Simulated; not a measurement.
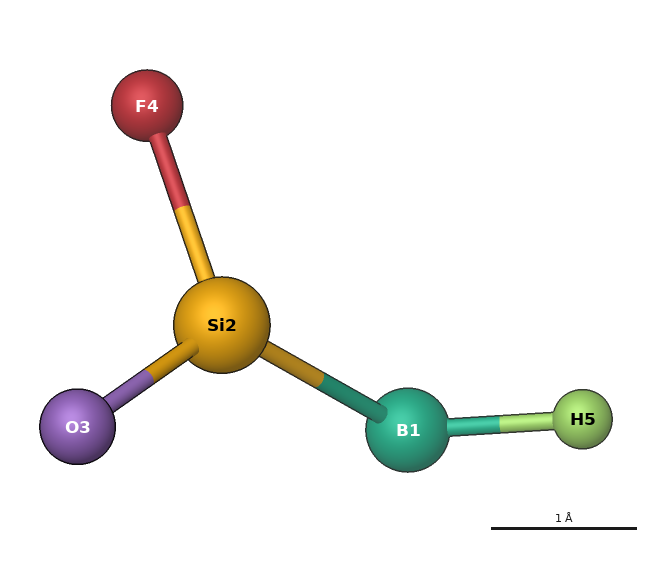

Orthographic view with a scale bar. The species has charge −1 and is a spin singlet. The geometry was computed by an optimisation with PBE-D4/def2-SVPD. No frequency run is at hand to confirm it as a minimum.

Give an XYZ file in the frame of the picture: x to the right, y up, z towards the viewer, origin at the mean of the atomic positions.

```xyz
5
BFHOSi
B    0.83  -0.61  -0.90
Si  -0.45   0.11   0.39
O   -1.45  -0.59   1.40
F   -0.97   1.63  -0.21
H    2.04  -0.54  -0.68
```

Cost: the calculation behind this (5 atoms in its input) took 35 s of wall time on 2 threads of Arm Neoverse V1. The host was shared, and the program was a development build.
